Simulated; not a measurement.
Two systems, one method.

**A.** honeycomb GeSe monolayer.

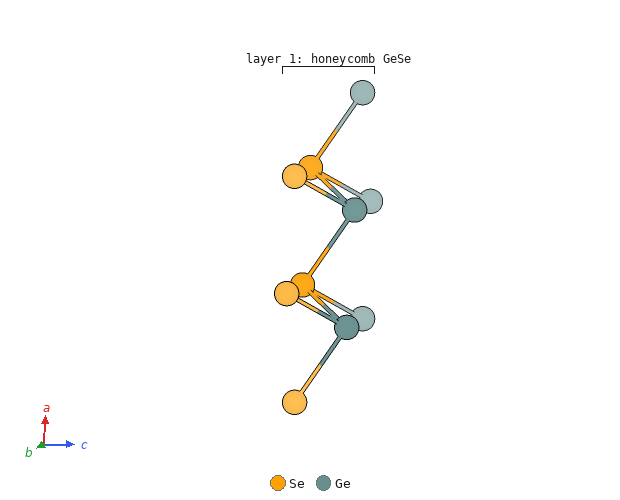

The structure (selenium orange, germanium teal). 2×1×1 cells are drawn. Some periodic images of atoms are drawn too.

The cell holds 2 atoms: 1 Se and 1 Ge. Cell: a = 3.628 Å, b = 3.628 Å, c = 19.455 Å, α = 90.0°, β = 90.0°, γ = 120.0°. Vacuum lies along c.

```xyz
2
Lattice="3.6281 0.0000 0.0000 -1.8140 3.1420 0.0000 0.0000 0.0000 19.4555" Properties=species:S:1:pos:R:3
Se    1.8140    1.0473    9.0000
Ge    0.0000    2.0947   10.4555
```

Computed with an electronic-structure code: plane-wave DFT, PBE-D3(BJ), built-in PAW (set soft_1); PAW set soft_1. Settings: cutoff 420 eV, 18×18×1 k-mesh, smearing width 0.02585 eV, 1 layers, stack honeycomb GeSe monolayer, field -0.1 V/Å, PAW set soft 1. Semilocal functionals give gaps that are too small, and excitons are not included. Spin-orbit coupling is left out.

**B.** 1T-SrI2 monolayer.

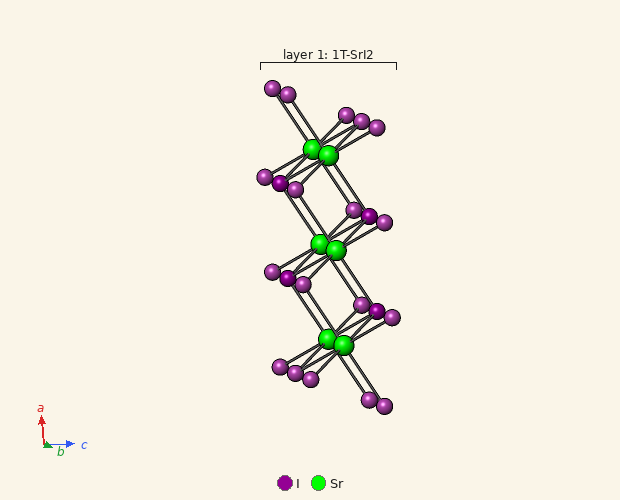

The structure (iodine purple, strontium green). 2×1×1 cells are drawn.

The cell holds 3 atoms: 2 I and 1 Sr. Its edges and angles: a = 4.720 Å, b = 4.720 Å, c = 21.657 Å, α = 90.0°, β = 90.0°, γ = 120.0°. Vacuum lies along c.

```xyz
3
Lattice="4.7196 0.0000 0.0000 -2.3598 4.0873 0.0000 0.0000 0.0000 21.6569" Properties=species:S:1:pos:R:3
I     2.3598    1.3624    9.0000
Sr    0.0000    0.0000   10.8285
I     0.0000    2.7248   12.6569
```

Level of theory: plane-wave DFT, PBE-D3(BJ), built-in PAW (set soft_1); PAW set soft_1. Run with cutoff 420 eV, 12×12×1 k-mesh, smearing width 0.02585 eV, 1 layers, stack 1T-SrI2 monolayer, field -0.1 V/Å, PAW set soft 1. Spin-orbit coupling is left out, which matters for the bands of elements this heavy.

For which is the gap on the path larger?

A larger difference of electronegativity makes bonds more ionic and tends to widen the gap: it is 1.7 in B and 0.5 in A. B: 4.21 eV, against 2.28 eV for A. The difference is 1.93 eV, a factor of 1.8.

For A:

The electronic bands at the labelled points (eV, zero at the Fermi level of the run, which the smearing sets inside the gap):

```tsv
point	band 12	band 13	band 14	band 15	band 16	band 17	band 18	band 19
Γ	-7.54	-1.47	-1.14	-1.14	1.51	3.58	3.58	3.89
M	-8.41	-4.07	-2.61	-2.16	1.37	2.65	4.03	5.66
K	-8.34	-4.84	-3.22	-2.08	1.35	3.44	4.18	7.43
Γ	-7.54	-1.47	-1.14	-1.14	1.51	3.58	3.58	3.89
```

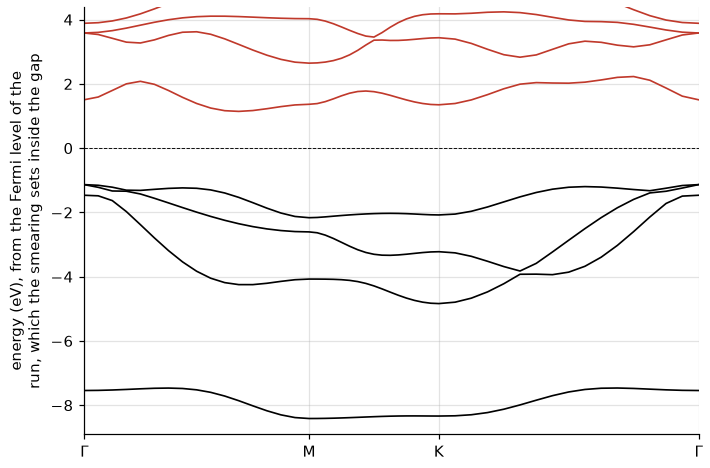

Electronic bands along the path; lines of filled and empty bands in two colours.

For B:

```tsv
point	band 19	band 20	band 21	band 22	band 23	band 24	band 25	band 26
Γ	-2.73	-2.33	-2.10	-2.10	2.50	3.05	3.05	3.30
M	-2.72	-2.70	-2.59	-2.54	2.10	3.94	3.98	4.51
K	-3.26	-2.78	-2.70	-2.63	3.36	3.45	3.46	4.76
Γ	-2.73	-2.33	-2.10	-2.10	2.50	3.05	3.05	3.30
```

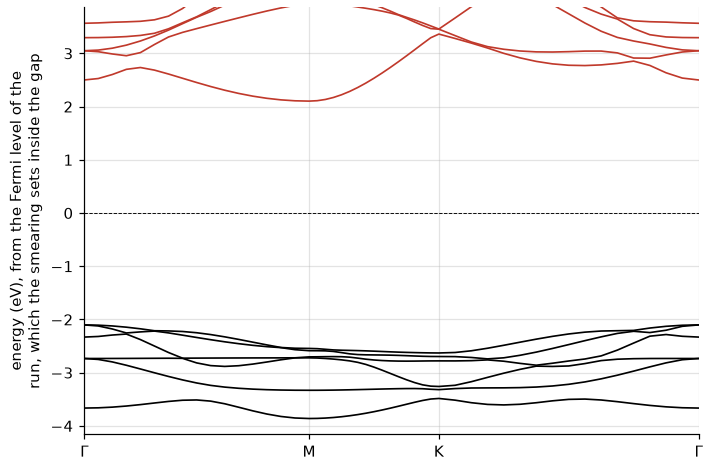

Wall times in the study that this comes from, which may hold more runs than are used here (PBE-D3(BJ), cutoff 420 eV), all on 2 threads of Intel Xeon Platinum 8559C (Emerald Rapids), shared host:

| run | formula | atoms | k-mesh | runs | wall time |
| --- | --- | --- | --- | --- | --- |
| cell relaxation | SrI2 | 3 | 12×12×1 | 1 | 38 s |
| SCF, bands and DOS | SrI2 | 3 | 12×12×1 | 1 | 12 s |
| SCF and bands | SrI2 | 3 | 12×12×1 | 2 | 12 s each |
| cell relaxation | GeSe | 2 | 12×12×1 | 1 | 24 s |
| SCF, bands and DOS | GeSe | 2 | 18×18×1 | 1 | 7.5 s |
| SCF and bands | GeSe | 2 | 18×18×1 | 2 | 6.9 to 7.1 s each |

[Logs are printed without paths, hosts, clocks, repeated set-up lines and the standing remarks that a program may print on its own settings, such as how far it seeks lower states.]

[Hosts, paths, dates, database ids (printed as entryN), source tags and the programs' standing remarks are cut or masked in the printed files.]

[Maps of the electrostatic potential energy from the program leave out the sawtooth potential of an applied field or a dipole correction, so their vacuum need not be flat; planar profiles and work functions include it.]
